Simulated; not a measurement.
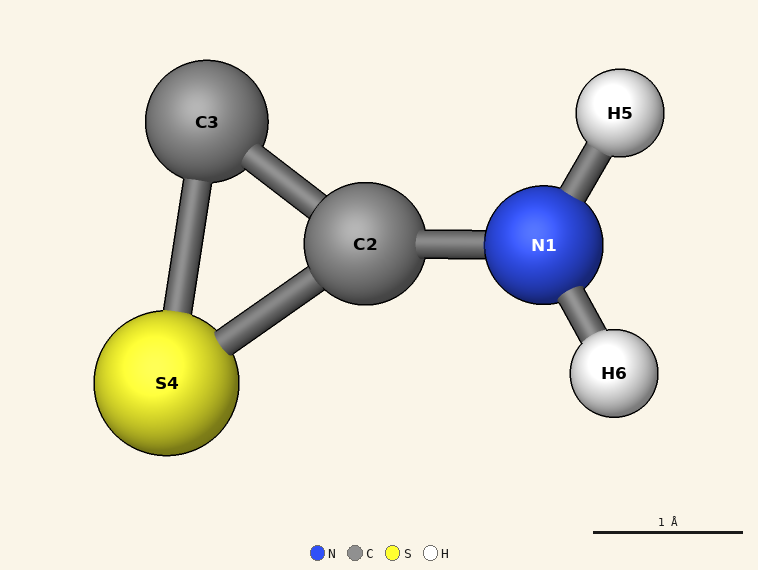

State: charge +1, singlet. The computed structure is the end point of a PBE-D4/def2-SVP optimisation. No frequency run is at hand to confirm it as a minimum.

What are the angles C2–N1–H5, C2–N1–H6, H5–N1–H6, N1–C2–C3, N1–C2–S4, C3–C2–S4, C2–C3–S4, C2–S4–C3?

| angle | degrees |
| --- | --- |
| C2–N1–H5 | 119.4 |
| C2–N1–H6 | 122.8 |
| H5–N1–H6 | 117.8 |
| N1–C2–C3 | 145.6 |
| N1–C2–S4 | 145.6 |
| C3–C2–S4 | 68.8 |
| C2–C3–S4 | 62.0 |
| C2–S4–C3 | 49.2 |

The calculation behind this (6 atoms in its input) took 12 s of wall time on 2 threads of Arm Neoverse V1. The host was shared, and the program was a development build.
